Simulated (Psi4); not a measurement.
# wB97M-V/cc-pVTZ run of CS2 (carbon disulfide)

What is the vertical singlet–triplet gap of CS2 (carbon disulfide) at wB97M-V/cc-pVTZ? 

The results are computed with Psi4 1.11.

2 further runs of the same task are left out: 2 set aside as unsound or not needed.

### Step 1. The system as given

CS2 has 3 atoms, charge 0, and is taken as a singlet. SMILES: `S=C=S`. The coordinates come from a PBE0-D4/def2-TZVP relaxation.

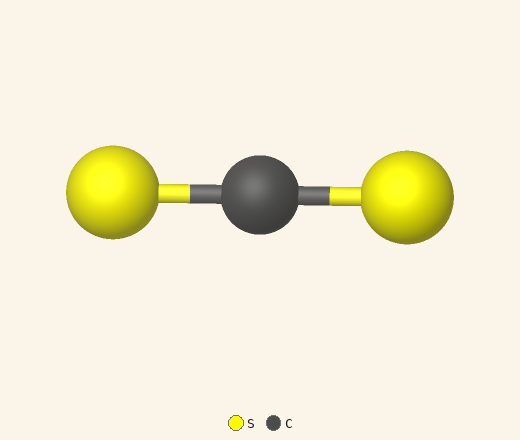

The structure, seen from a chosen angle (sulfur yellow, carbon dark grey).

### Step 2. The energy at wB97M-V/cc-pVTZ

The input, cs2.json:

```json
{
 "schema_name": "qcschema_input",
 "schema_version": 1,
 "molecule": {
  "schema_name": "qcschema_molecule",
  "schema_version": 2,
  "symbols": ["S", "C", "S"],
  "geometry": [2.56435835, -0.29479728, 1.37779932, 0.0, 0.0, 0.0, -2.56435835, 0.29479728, -1.37779932],
  "molecular_charge": 0,
  "molecular_multiplicity": 1,
  "fix_symmetry": "c1",
  "fix_com": true,
  "fix_orientation": true
 },
 "driver": "energy",
 "model": {
  "method": "wb97m-v",
  "basis": "cc-pVTZ"
 },
 "keywords": {
  "puream": true,
  "e_convergence": 1e-09,
  "d_convergence": 1e-08,
  "scf_type": "pk",
  "dft_radial_points": 99,
  "dft_spherical_points": 590
 }
}
```

Command:

```sh
$ psi4 --qcschema cs2.json -n 1 --memory 1600MB
```

stdout:

```text
[...]
  Running in c1 symmetry.
[...]
  Nuclear repulsion =  109.366273409280979
[...]
  Multiplicity = 1
[...]
  Nalpha       = 19
  Nbeta        = 19
[...]
    Number of basis functions: 98
[...]
   @RKS iter   1:  -834.45740693451114   -3.11957e-01   2.79802e-03 DIIS/ADIIS
[...]
   @RKS iter   9:  -834.48353212312907   -1.35287e-11   4.69292e-09 DIIS
[...]
    Orbital Energies [Eh]
    ---------------------
    Doubly Occupied:
       1A    -89.233337     2A    -89.233335     3A    -10.479177
       4A     -8.149807     5A     -8.149788     6A     -6.058739
       7A     -6.058738     8A     -6.054783     9A     -6.054783
      10A     -6.054782    11A     -6.054782    12A     -0.985829
      13A     -0.890379    14A     -0.613490    15A     -0.529266
      16A     -0.496622    17A     -0.496622    18A     -0.357497
      19A     -0.357497
[...]
  @RKS Final Energy:  -834.48353212312907
   => Energetics <=
    Nuclear Repulsion Energy =            109.3662734092809785
    One-Electron Energy =               -1367.8882491095996556
    Two-Electron Energy =                 467.3207086507843542
    DFT Exchange-Correlation Energy =     -43.4392820678184037
    Empirical Dispersion Energy =           0.0000000000000000
    VV10 Nonlocal Energy =                  0.1570169942238162
    Total Energy =                       -834.4835321231290663
[...]
 Multipole Moments:
 ------------------------------------------------------------------------------------
     Multipole            Electronic (a.u.)      Nuclear  (a.u.)        Total (a.u.)
 ------------------------------------------------------------------------------------
 L = 1.  Multiply by 2.5417464519 to convert [e a0] to [Debye]
 Dipole X            :         -0.0000000            0.0000000           -0.0000000
 Dipole Y            :          0.0000000            0.0000000            0.0000000
 Dipole Z            :         -0.0000000            0.0000000           -0.0000000
 Magnitude           :                                                    0.0000000
[...]
```

The result, in JSON:

```text
{
 "driver": "energy",
 "model": {
  "method": "wb97m-v",
  "basis": "cc-pVTZ"
 },
 "success": true,
 "return_result": -834.4835321231291,
 "properties": {
  "calcinfo_nbasis": 98,
  "calcinfo_nmo": 98,
  "calcinfo_nalpha": 19,
  "calcinfo_nbeta": 19,
  "calcinfo_natom": 3,
  "nuclear_repulsion_energy": 109.36627340928098,
  "return_energy": -834.4835321231291,
  "scf_one_electron_energy": -1367.8882491095997,
  "scf_two_electron_energy": 467.32070865078435,
  "scf_vv10_energy": 0.15701699422381618,
  "scf_xc_energy": -43.439282067818404,
  "scf_dipole_moment": [-2.912807809716443e-12, 3.337886095255756e-13, -1.5414892018429443e-12],
  "scf_total_energy": -834.4835321231291,
  "scf_iterations": 9
 }
}
```

Wall time 41 s (1 thread of Intel Xeon Platinum 8375C at 2.90GHz (Ice Lake), shared host); peak memory 1 GiB.

### Step 3. The triplet, same level

The input, job.in:

```
memory 1.6 GB

molecule m {
  0 3
  S      1.357000    -0.156000     0.729100
  C      0.000000     0.000000     0.000000
  S     -1.357000     0.156000    -0.729100
  symmetry c1
  no_reorient
  no_com
}

set reference uks
set puream true
set e_convergence 1e-09
set d_convergence 1e-08
set scf_type pk
set dft_radial_points 99
set dft_spherical_points 590
set maxiter 100

energy('wb97m-v/cc-pVTZ')
print_variables()
```

Command:

```sh
$ psi4 -n 1 job.in job.out
```

job.out:

```text
[...]
  Running in c1 symmetry.
[...]
  Nuclear repulsion =  109.366273386320273
[...]
  Multiplicity = 3
[...]
  Nalpha       = 20
  Nbeta        = 18
[...]
    Number of basis functions: 98
[...]
   @UKS iter   1:  -834.29614936481130   -1.50699e-01   3.48041e-03 DIIS/ADIIS
[...]
   @UKS iter  17:  -834.35225016301490   -4.20641e-12   5.98022e-09 DIIS
[...]
   @S^2 Observed:                2.004284297E+00
[...]
    Orbital Energies [Eh]
    ---------------------
    Alpha Occupied:
       1A    -89.254758     2A    -89.254756     3A    -10.406454
       4A     -8.168269     5A     -8.168255     6A     -6.081517
       7A     -6.081512     8A     -6.075201     9A     -6.075201
      10A     -6.071491    11A     -6.071491    12A     -0.985423
      13A     -0.901148    14A     -0.627231    15A     -0.533954
      16A     -0.516172    17A     -0.492638    18A     -0.411180
      19A     -0.373036    20A     -0.230371
    Alpha Virtual:
      21A      0.015308    22A      0.126091    23A      0.182506
      24A      0.276666    25A      0.293472    26A      0.328639
[...]
  @UKS Final Energy:  -834.35225016301490
   => Energetics <=
    Nuclear Repulsion Energy =            109.3662733863202732
    One-Electron Energy =               -1367.5981396950892304
    Two-Electron Energy =                 467.1745150595796758
    DFT Exchange-Correlation Energy =     -43.4519641183392835
    Empirical Dispersion Energy =           0.0000000000000000
    VV10 Nonlocal Energy =                  0.1570652045138188
    Total Energy =                       -834.3522501630147872
[...]
 Multipole Moments:
 ------------------------------------------------------------------------------------
     Multipole            Electronic (a.u.)      Nuclear  (a.u.)        Total (a.u.)
 ------------------------------------------------------------------------------------
 L = 1.  Multiply by 2.5417464519 to convert [e a0] to [Debye]
 Dipole X            :          0.0000000            0.0000000            0.0000000
 Dipole Y            :         -0.0000000            0.0000000           -0.0000000
 Dipole Z            :          0.0000000            0.0000000            0.0000000
 Magnitude           :                                                    0.0000000
[...]
```

Run time: 76 s. Hardware: 1 thread of Intel Xeon Platinum 8375C at 2.90GHz (Ice Lake), shared host; peak memory 1 GiB.

### Step 4. Outcome

Level: wB97M-V/cc-pVTZ.

```
                                        quantity          value
                           singlet: total energy  -834.48353 Eh
                          singlet: dipole moment         0.00 D
                            singlet: HOMO energy       -9.73 eV
                            singlet: LUMO energy        0.19 eV
                          singlet: HOMO–LUMO gap        9.91 eV
                           triplet: total energy  -834.35225 Eh
                          triplet: dipole moment         0.00 D
     triplet: HOMO energy (highest over α and β)       -6.27 eV
      triplet: LUMO energy (lowest over α and β)       -3.44 eV
                                   triplet: ⟨S²⟩          2.004
vertical energy of the triplet above the singlet       3.572 eV
```

At this shape the triplet lies 3.57 eV (82 kcal/mol) above the singlet.
